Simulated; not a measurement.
**Mn: single-point calculation**

Mn (1 atom in the cell), computed with DFT, LDA, all-electron PAW with datasets made for the crystal, scalar-relativistic, spin-polarised.

Its volume is 0.65 times that of the source entry. It belongs to a series of runs on one base structure; here: volume scaled by 0.65, crystal datasets. Figures and captions count atoms from 1; the log counts them from 0 in places.

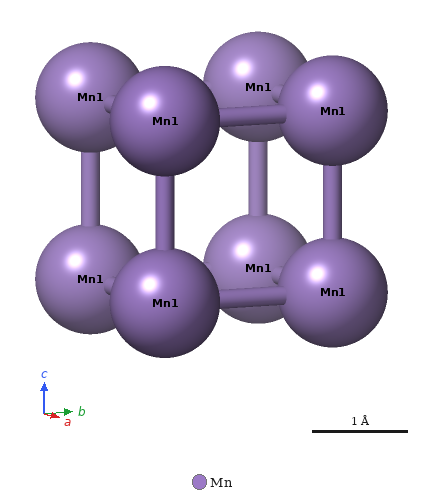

*The input geometry (ball-and-stick view of the cell of the calculation, seen slightly off an axis; atoms are numbered from 1 in the order of the input). An atom can appear more than once, as a periodic image.*

Near neighbours in the periodic cell (some may lie outside the picture): Mn has 6 Mn at 1.93 Å.

Input file
```yaml
crystal:
  lattice:
    - [1.9310253257, 0.0, 0.0]
    - [0.0, 1.9310253257, 0.0]
    - [0.0, 0.0, 1.9310253257]
  atoms:
    - { symbol: Mn, position: [0.0, 0.0, 0.0], spin: 3.0 }
magnetization:
  spin_polarized: true
kpoints:
  mp_grid: { grid: [19, 19, 19] }
scf:
  occupations: { method: fermi_dirac, width: 0.1 }
hamiltonian:
  xc: lda
  pseudopotentials: { kind: all_electron, datasets: crystal }
output:
  forces: true
  stress: true
  eigenvalues: true
```

Machine: 1 thread of Arm Neoverse V1, 112 GiB of memory available, shared host.

Command:
```bash
dft run input.yaml --threads 1 --pin off --max-ram 3072MiB --backend cpu --events-out ev --progress --plain --runs-dir out
```

Output
```
hamiltonian.pseudopotentials.datasets: crystal makes datasets for this crystal and solves the spheres of its atoms anew in each pass: cutoff 600.0 eV, the density's 2400.0 eV; recipe 1b9e10392434.33, for an error of 0.50 meV an atom under PBE, 0.5 meV for the cell; an energy difference from a run of another recipe may be off by several times the error for the cell, under r2SCAN by more, where some 0.1 meV an atom stays at smaller errors; Mn in spheres of 0.963 Å, 15 of its electrons in bands
Engine: dft, aarch64-unknown-linux-gnu
Pseudopotentials: kind: all_electron
Pseudopotential: Mn, paw, valence charge 15, recommended cutoff 600 eV (normal), crystal/all_electron/lda/scalar/gaussian/Mn, Koelling and Harmon's equation, gaussian nucleus
Functional definition: SPW92
  exchange = slater_x
  correlation = pw_c
a search for the magnetic state begins, with frozen cores and fixed partial waves. It gives no result and prints no iterations
the search for the magnetic state of this step took 9 SCF iterations with frozen cores. It stayed in its first state, in which the spheres begin
Crystal: 1 atoms, lattice volume = 7.201 Å³
Basis set: ecut = 600 eV, 251 PW (Γ)
Bands: 13, of which v1, the nominal top of the filled ones, is band 8 counted from 1 (7 counted from 0)
Symmetry: 48 space group operations
Space group: Pm-3m (ITA 221), of the structure as read, at distance tolerance 1.9e-5 Å
Magnetic group: BNS 221.92 (UNI 1594), of the structure as read, at distance tolerance 1.9e-5 Å
k-points: 220 of 6859
Non-local potential: Mn, projectors of the file, l = 0: 2, l = 1: 2, l = 2: 2
PAW form: soft (Blöchl's): semilocal exchange-correlation on the pseudo side does not see the compensation charge
PAW one-centre angular grid: Mn, 590 points (default); XC on its mesh's 1821 points in the sphere
Initial density: read from a saved state, or passed on in memory by an earlier SCF of this step, an earlier step, the calling program or the single point that the run made first
Starting moments: Σ|m| = 3 μB on 1 of 1 site; this step starts from the density that it was given
Initial wavefunctions: pseudopotential atomic-orbital guess
Functional: x = slater, c = lda
iter 1 solved again at ethr=3.63e-6 eV; its pass at ethr=1.00e-1 eV (dr2=5.44e-4 eV) is discarded
SCF iter   1: F=—  HF=-31467.592912 eV  |F-HF|=—  |Δ(HF+E_count)|=         —  Δρ=3.05e-3 (↑3.05e-3 ↓3.05e-3)  dr2=2.02e-4  dr2_m=1.39e-14  M=-0.000 μB ∫|m|=0.000 μB  β_m=0.30  ethr=3.63e-6  ⟨swp⟩=4.6  Hψ=39422  notcnv=0
preconditioner: auto → none  [metal: Δε(μ)=0.009 eV  Ē_g=18.150 eV  σ=0.100 eV  W_gap=0.02  n_scr=0 (ndim 8)  ℏωp=36.6 eV  f_vac=0.000  D(μ)=0.84/eV (n_scr^D=6)]
SCF iter   2: F=—  HF=-31467.585440 eV  |F-HF|=—  |Δ(HF+E_count)|=   7.47e-3  Δρ=2.39e-3 (↑2.39e-3 ↓2.39e-3)  dr2=4.28e-4  dr2_m=7.86e-15  M=-0.000 μB ∫|m|=0.000 μB  β_m=0.60  ethr=1.35e-6  ⟨swp⟩=3.0  Hψ=12636  notcnv=0
SCF iter   3: F=—  HF=-31467.580835 eV  |F-HF|=—  |Δ(HF+E_count)|=   4.61e-3  Δρ=4.44e-3 (↑4.44e-3 ↓4.44e-3)  dr2=3.18e-3  dr2_m=4.24e-16  M=0.000 μB ∫|m|=0.000 μB  β_m=0.50  ethr=1.35e-6  ⟨swp⟩=3.0  Hψ=12608  notcnv=0
SCF iter   4: F=—  HF=-31467.580380 eV  |F-HF|=—  |Δ(HF+E_count)|=   4.55e-4  Δρ=4.87e-4 (↑4.87e-4 ↓4.87e-4)  dr2=2.55e-5  dr2_m=1.19e-16  M=0.000 μB ∫|m|=0.000 μB  β_m=0.50  ethr=1.35e-6  ⟨swp⟩=3.0  Hψ=12628  notcnv=0
SCF iter   5: F=—  HF=-31467.580357 eV  |F-HF|=—  |Δ(HF+E_count)|=   2.30e-5  Δρ=2.11e-4 (↑2.11e-4 ↓2.11e-4)  dr2=3.75e-6  dr2_m=4.32e-17  M=0.000 μB ∫|m|=0.000 μB  β_m=0.69  ethr=1.70e-7  ⟨swp⟩=2.0  Hψ=12256  notcnv=0
iter 6 solved again at ethr=2.07e-10 eV; its pass at ethr=2.50e-8 eV (dr2=3.11e-8 eV) is discarded
SCF iter   6: F=—  HF=-31467.580351 eV  |F-HF|=—  |Δ(HF+E_count)|=   6.00e-6  Δρ=1.83e-5 (↑1.83e-5 ↓1.83e-5)  dr2=3.14e-8  dr2_m=7.46e-18  M=0.000 μB ∫|m|=0.000 μB  β_m=0.82  ethr=2.07e-10  ⟨swp⟩=2.0  Hψ=18894  notcnv=0
SCF iter   7: F=-31467.580351 eV  HF=-31467.580351 eV  |F-HF|=3.64e-10  |Δ(HF+E_count)|=   5.08e-9  Δρ=2.04e-6 (↑2.04e-6 ↓2.04e-6)  dr2=5.00e-10  dr2_m=3.19e-19  M=0.000 μB ∫|m|=0.000 μB  ethr=2.07e-10  ⟨swp⟩=2.0  Hψ=9174  notcnv=0
WARN: the starting moments were not kept: the SCF closed with an absolute magnetisation of 1.3e-10 μB, where they sum to 3 μB in size (1 site). That is at most 0.1 of that sum. Measured as dr2_m measures the in/out step, that magnetisation stands 2.8e-20 eV from none, at or under the dr2_threshold of 3.1e-8 eV: it is no larger than a step whose dr2_m would equal this threshold. The system may hold no moment; this SCF shows only that its start led to no more than that. This SCF took its magnetisation from a saved state (the deck's checkpoint.read, a session's seed or a resume), or from the single point or search that the run made first, and not from the starting moments. Where the run's atoms have moved since that state, how it is taken is a key of its own (checkpoint.density_extrapolation: follow_atoms, where typed, takes the whole of its magnetisation to them with its atoms, but for some exceptions; the density_extrapolation keyword of a session's seed is the same key). To be rid of a resumed run's state, run its deck in a fresh run directory. To be rid of the state of a single point that the run made first, give starting moments in the input or, where a deck that gives them still makes one, type scf.lower_state_search: off. To try another start, run it without that state. A second SCF, from the converged charge density, with the starting moments and any scf.initial_density.shell_occupations laid on it anew, would have followed, and was not run: the deck does not ask for one (magnetization.retry_lost_moments is false, the default). To let it run, set magnetization.retry_lost_moments: true and run the deck again, where that key's refused combinations let it; where memory then withholds it, that run's warning says so.
SCF 1 converged in 7 iterations: F = -31467.580354 eV  dr2 = 5.00e-10
  Residual-converged pass: ⟨swp⟩=2.0  Hψ=9018  notcnv=0  max |occ|·‖R‖ = 3.4e-6 eV (tolerance 3.7e-6 eV)  dr2=5.11e-10  dr2_m=3.17e-19  dr2_onsite=2.14e-10  max |Δocc| = 6.7e-11
  greatest PAW one-centre occupation: 0.989 electrons in one spin orbital (limit 2), on the Mn atom at site 0 (counted from 0), in its partial waves of l = 0
SCF converged after 7 iterations
Magnetization: 0.0000 μB (7.5000 up, 7.5000 down)
Absolute magnetization: 0.0000 μB (∫|ρ↑−ρ↓|)
Spin contamination: 0.0062 ħ² per cell (⟨S²⟩ above its minimum at these occupations)
Per-site moments (μB) at R_I (Å): [(1.1861585742318923e-10, 0.7965479468512501)]
Free energy (F): -31467.580354 eV
Harris-Foulkes:  -31467.580354 eV  (|F-HF|=3.64e-10)
Internal energy: -31467.552344 eV  (E = F + TS)
E sigma→0 (E₀):  -31467.566349 eV
Entropy (-TS):   -0.028010 eV (-28.010 meV/atom)
Past the cutoff: the bands carry plane waves up to 1.75 times it, of which those up to 1.5 times it add -0.000372 eV an atom, each by itself; the spheres take 0.000190 eV an atom off the energy for waves past 1.75 times it
By the cutoff:   a pressure is off by up to 0.009 GPa (1.2 times the spheres' own share and the shells' term, over an atom's volume, and 0.004 GPa: a bound that held against runs at twice the plane waves)
Past the cutoffs: a stress includes 0.0065 GPa for waves and charges beyond them, in addition to the slope of what the spheres take
In the spheres:  the bands' charges fall short by 2.2e-7 e at most (sound up to 1e-3)
Fermi energy:    32.509309 eV
--- Per-component energies (eV) ---
  E_band       = 10.923999
  E_kinetic    = 468.875021
  E_local      = -1147.843728  (includes V_loc(G=0)·N_el)
  E_nonlocal   = 43.439339
  E_hartree    = 589.900264
  E_xc         = -135.119185
  E_vxc        = -177.097139  (∫ρ·V_xc dr)
  E_paw        = -31695.271356  (= ΣΔE_a)
  E_vpaw       = -3144.961014  (= ΣTr[D̂ρ^β])
  E_ewald      = -2380.242607
  E_smearing   = -0.028010  (= −TS)
  E_closure    = 2788.709907  (closes the sum)
  Σ components = -31467.580354   (vs F -31467.580354, Δ=0.00e0)
  The terms above E_closure are by the made datasets' own strengths, without shells solved beside the bands.
--- Forces (eV/Å), atoms counted from 1 ---
  atom   1  Mn    -0.00000000     0.00000000     0.00000000
  max |Σ_I F_I| component: 3.29e-32 eV/Å
--- Stress (GPa, compression-positive) ---
      270.913713       0.000000       0.000000
        0.000000     270.913713       0.000000
        0.000000       0.000000     270.913713
  P = ⅓ Tr σ = 270.9137 GPa (2709.137 kbar)
--- Band table (eV; the first three rows and the last of 440) ---
  k-point 0 ↑: bands = ["-47.6261", "-14.4652", "-14.4652", "-14.4652", "22.6222", "25.5118", "25.5118", "35.8430", "35.8430", "35.8430"]
  k-point 1 ↑: bands = ["-47.6058", "-14.5731", "-14.4559", "-14.4559", "22.7624", "25.5467", "25.6596", "35.7181", "35.7181", "35.8525"]
  k-point 2 ↑: bands = ["-47.5467", "-14.8814", "-14.4290", "-14.4290", "23.1549", "25.6487", "26.1050", "35.3655", "35.3655", "35.8802"]
  k-point 219 ↓: bands = ["-45.4078", "-16.8712", "-16.8678", "-16.8678", "25.5652", "25.6432", "25.6432", "38.4260", "38.4260", "44.6769"]
```

Results in brief

| quantity | value |
| --- | --- |
| outcome | converged |
| space group (tolerance 0.01 Å) | Pm-3m (221) |
| electrons in bands (core shells apart) | 15 |
| free energy | −31467.5804 eV |
| Fermi energy | 32.509 eV |
| net moment of the cell | 0.00 μB |
| integrated absolute moment | 0.00 μB |
| pressure | 270.91 GPa |
| largest force (length of the vector) | under 0.001 eV/Å |
| wall time | 33 s |
| peak memory | 0.68 GiB |

The program warns: some starting moments were not kept. The cell is under a pressure of 271 GPa at this level, so it is not at its equilibrium volume.
